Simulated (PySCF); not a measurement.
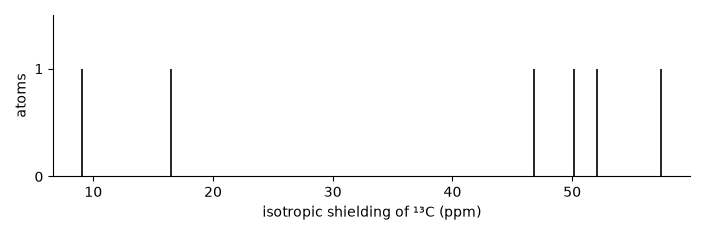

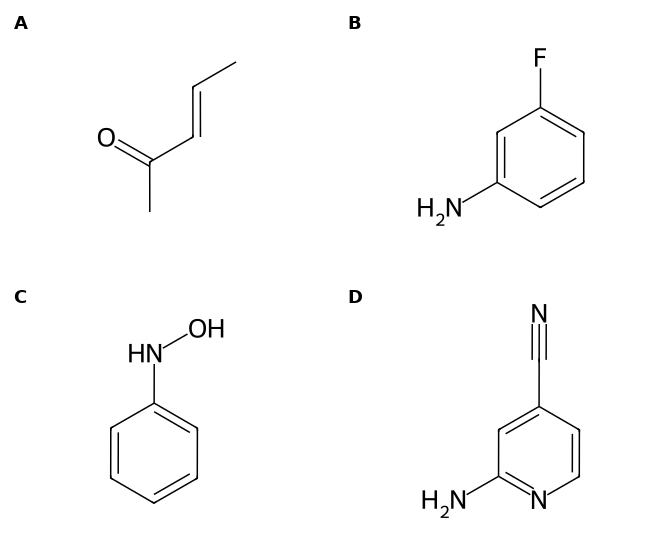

The sticks are computed shieldings of one of the molecules, for one fixed geometry (PBE0-D3(BJ)/def2-SVP) with near-equal lines merged to their mean. Low shielding means a high chemical shift. Method: GIAO WP04/pcSseg-1 NMR shielding, non-relativistic, IEF-PCM chloroform (PySCF 2.14.0).

### Match the spectrum to a structure.

D, `N#Cc1ccnc(N)c1`. Its 6 C atoms give lines at 9.1, 16.5, 46.8, 50.2, 52.1, 57.4 ppm.

Timing: 4 timed runs behind this (WP04/pcSseg-1 NMR shielding; inputs of 14 to 15 atoms) took 22 to 73 s of wall time each, on one thread (processor not recorded).
